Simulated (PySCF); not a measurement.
**Spin–spin coupling calculation of C4H7NSi**

The run: spin–spin coupling calculation of C4H7NSi. Method and program: B3LYP/cc-pVTZ indirect spin-spin coupling, non-relativistic, gas phase (PySCF 2.14.0).

The geometry comes from this level: PBE0-D3(BJ)/def2-SVP. Figures and captions count atoms from 1; the log counts them from 0 in places.

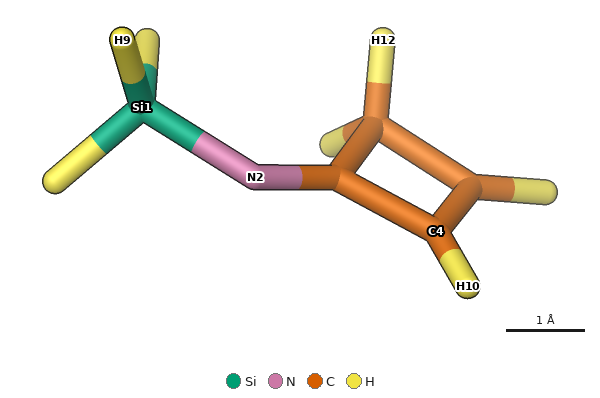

The input geometry (stick view, seen at a tilt; atoms are numbered from 1 in the order of the input). Bond lengths as drawn: C–C 1.35 to 1.56 Å, C–H 1.09 to 1.10 Å, C–N 1.26 Å, H–Si 1.49 to 1.50 Å and N–Si 1.74 Å.

**Input**
```
{"job": {"kind": "j", "xc": "B3LYP", "basis": "cc-pVTZ"}, "charge": 0, "multiplicity": 1}
Si     2.191510     0.406281    -0.263812
N      0.823798    -0.561303    -0.748604
C     -0.372693    -0.427965    -0.377229
C     -1.628377    -1.145942    -0.677790
C     -2.342753    -0.341890     0.139747
C     -1.168833     0.515957     0.568598
H      3.199810    -0.490601     0.373090
H      1.853145     1.507790     0.701117
H      2.793618     1.014346    -1.486084
H     -1.869079    -1.997196    -1.317142
H     -3.400291    -0.307804     0.411135
H     -1.197146     1.574339     0.259109
H     -0.884317     0.464060     1.633016
```

The first line tells a small driver script what to run in PySCF; the rest is the geometry in Å.

Launched with:
```bash
OMP_NUM_THREADS=1 python <driver script> task.json out
```

**Log**
```
coarse grid: 11376 points
cycle   1  E = -500.8638688635  dE =  6.675e-01  |g| = 5.138e-01  |ddm| = 7.404e+00
cycle   2  E = -500.7428286441  dE =  1.210e-01  |g| = 8.849e-01  |ddm| = 2.223e+00
cycle   3  E = -500.9169008336  dE = -1.741e-01  |g| = 1.852e-01  |ddm| = 1.473e+00
cycle   4  E = -500.9248742775  dE = -7.973e-03  |g| = 4.592e-02  |ddm| = 3.207e-01
cycle   5  E = -500.9253997112  dE = -5.254e-04  |g| = 1.122e-02  |ddm| = 8.209e-02
cycle   6  E = -500.9254218014  dE = -2.209e-05  |g| = 5.930e-03  |ddm| = 2.261e-02
cycle   7  E = -500.9254303695  dE = -8.568e-06  |g| = 8.791e-04  |ddm| = 9.264e-03
final grid: 105360 points
cycle   8  E = -500.9292932363  dE = -4.243e-05  |g| = 4.728e-03  |ddm| = 9.464e-02
cycle   9  E = -500.9292898085  dE =  3.428e-06  |g| = 5.887e-03  |ddm| = 2.006e-02
cycle  10  E = -500.9292986606  dE = -8.852e-06  |g| = 6.998e-04  |ddm| = 1.130e-02
cycle  11  E = -500.9292987435  dE = -8.291e-08  |g| = 4.113e-04  |ddm| = 1.477e-03
cycle  12  E = -500.9292987842  dE = -4.066e-08  |g| = 1.133e-04  |ddm| = 6.419e-04
cycle  13  E = -500.9292987869  dE = -2.701e-09  |g| = 4.411e-05  |ddm| = 1.946e-04
cycle  14  E = -500.9292987872  dE = -3.530e-10  |g| = 1.480e-05  |ddm| = 6.360e-05
```

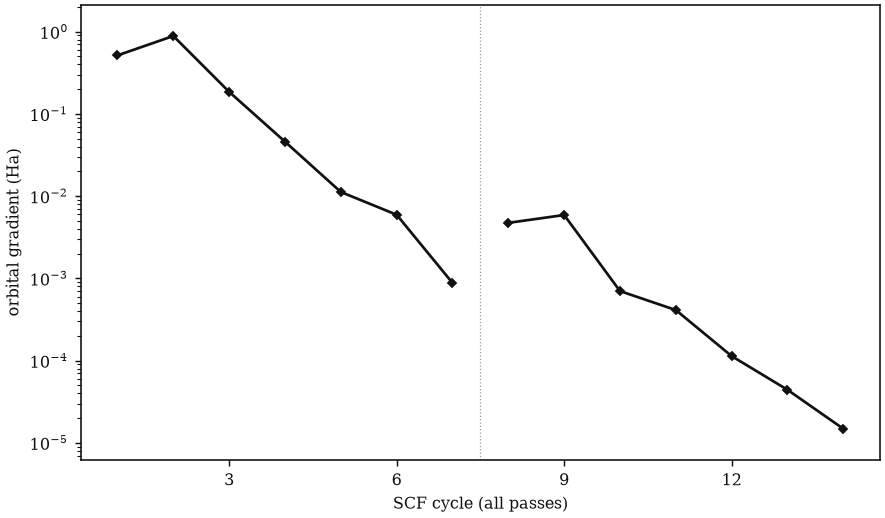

Convergence of the self-consistent field: orbital gradient against the SCF cycle. The dotted line marks the change from a coarse to the final integration grid. The first 7 cycles use a coarse grid, the final grid takes over at cycle 8, and the field converges after 14 cycles in all.

```
converged SCF energy = -500.9292987872

Indirect spin-spin couplings (Hz)
  i      j    bonds     total        FC       PSO       DSO        SD
  0 Si   1 N    1     -4.063    -2.048    -2.492     0.036     0.441
  0 Si   2 C    2      1.931     1.991    -0.108     0.035     0.012
  0 Si   3 C    3    -12.478   -12.179    -0.184     0.053    -0.168
  0 Si   4 C    4      0.771     0.790    -0.087     0.048     0.020
  0 Si   5 C    3    -10.100   -10.222     0.114    -0.001     0.009
  0 Si   6 H    1   -172.020  -172.691     0.799    -0.180     0.053
  0 Si   7 H    1   -145.318  -146.027     0.836    -0.205     0.077
  0 Si   8 H    1   -171.988  -172.659     0.798    -0.180     0.052
  0 Si   9 H    4      0.467     0.553    -0.220     0.202    -0.068
  0 Si  10 H    5     -0.495    -0.506    -0.187     0.200    -0.003
  0 Si  11 H    4      0.844     0.794     0.002    -0.002     0.050
  0 Si  12 H    4      0.839     0.790     0.004    -0.004     0.050
  1 N    2 C    1    -15.271   -20.390     6.680    -0.093    -1.468
  1 N    3 C    2     -8.938    -9.457     0.016     0.018     0.486
  1 N    4 C    3     -4.402    -3.586     0.322     0.043    -1.181
  1 N    5 C    2      2.250     2.225     0.208     0.020    -0.204
  1 N    6 H    2     -6.086    -6.273     0.100     0.071     0.016
  1 N    7 H    2      0.247     0.029     0.081     0.127     0.010
  1 N    8 H    2     -6.093    -6.280     0.101     0.071     0.016
  1 N    9 H    3      0.885     0.785     0.007     0.067     0.026
  1 N   10 H    4     -1.688    -2.153     0.201     0.177     0.087
  1 N   11 H    3     -0.209    -0.239    -0.082     0.082     0.030
  1 N   12 H    3     -0.204    -0.238    -0.080     0.081     0.033
  2 C    3 C    1     44.250    46.489    -2.502     0.263         -
  2 C    4 C    2    -10.837   -10.922     0.026     0.059         -
  2 C    5 C    1     18.595    18.293     0.039     0.263         -
  2 C    6 H    3      4.333     4.482     0.169    -0.319         -
  2 C    7 H    3      3.617     3.787    -0.202     0.032         -
  2 C    8 H    3      4.338     4.487     0.169    -0.319         -
  2 C    9 H    2      3.183     3.542    -0.026    -0.333         -
  2 C   10 H    3     15.900    16.296     0.133    -0.530         -
  2 C   11 H    2     -4.607    -4.823     0.239    -0.023         -
  2 C   12 H    2     -4.579    -4.793     0.239    -0.025         -
  3 C    4 C    1     69.415    78.627    -9.387     0.175         -
  3 C    5 C    2      7.943     8.086    -0.139    -0.004         -
  3 C    6 H    4     -0.854    -0.769     0.131    -0.216         -
  3 C    7 H    4      1.024     1.109     0.138    -0.224         -
  3 C    8 H    4     -0.857    -0.771     0.132    -0.217         -
  3 C    9 H    1    166.992   166.221     0.012     0.759         -
  3 C   10 H    2      3.814     5.232    -0.819    -0.599         -
  3 C   11 H    3      5.181     5.470     0.148    -0.436         -
  3 C   12 H    3      5.250     5.539     0.151    -0.439         -
  4 C    5 C    1     28.504    29.089    -0.782     0.198         -
  4 C    6 H    5      0.454     0.558     0.132    -0.236         -
  4 C    7 H    5      0.389     0.427     0.108    -0.145         -
  4 C    8 H    5      0.452     0.557     0.132    -0.238         -
  4 C    9 H    2      1.806     3.276    -0.846    -0.624         -
  4 C   10 H    1    166.857   166.387    -0.222     0.693         -
  4 C   11 H    2     -4.504    -4.542     0.260    -0.222         -
  4 C   12 H    2     -4.455    -4.492     0.261    -0.224         -
  5 C    6 H    4     -0.559    -0.459     0.089    -0.189         -
  5 C    7 H    4     -0.207    -0.338    -0.115     0.246         -
  5 C    8 H    4     -0.557    -0.456     0.090    -0.190         -
  5 C    9 H    3     14.397    14.563     0.446    -0.612         -
  5 C   10 H    2      6.147     6.305     0.268    -0.427         -
  5 C   11 H    1    129.327   127.538     0.970     0.818         -
  5 C   12 H    1    129.429   127.643     0.968     0.818         -
  6 H    7 H    2      9.664    10.811     0.700    -1.847         -
  6 H    8 H    2      3.201     4.380     0.778    -1.956         -
  6 H   10 H    6     -0.962    -0.715     0.652    -0.899         -
  6 H   12 H    5      0.156     0.369     0.094    -0.306         -
  7 H    8 H    2      9.643    10.789     0.700    -1.845         -
  7 H    9 H    5     -0.247     0.006     0.812    -1.065         -
  7 H   11 H    5      0.501     0.106    -0.692     1.087         -
  7 H   12 H    5      0.508     0.109    -0.703     1.102         -
  8 H   10 H    6     -0.968    -0.719     0.654    -0.903         -
  8 H   11 H    5      0.157     0.371     0.101    -0.315         -
  9 H   10 H    3      2.298     2.649     1.220    -1.571         -
  9 H   11 H    4     -1.486    -1.131     1.706    -2.060         -
  9 H   12 H    4     -1.424    -1.069     1.710    -2.065         -
 10 H   11 H    3      1.130     1.279     1.215    -1.364         -
 10 H   12 H    3      1.120     1.267     1.211    -1.359         -
 11 H   12 H    2    -13.477   -13.562     2.307    -2.222         -
```

**Results in brief**

```tsv
quantity	value
outcome	converged
total energy	−500.929299 hartree
HOMO	−6.67 eV
LUMO	−1.55 eV
dipole moment	2.53 D
hardware	1 CPU thread, shared host
wall time	77 s
peak memory	1.1 GiB
```

Hardware: one thread of Arm Neoverse V1. The machine was shared with other jobs.
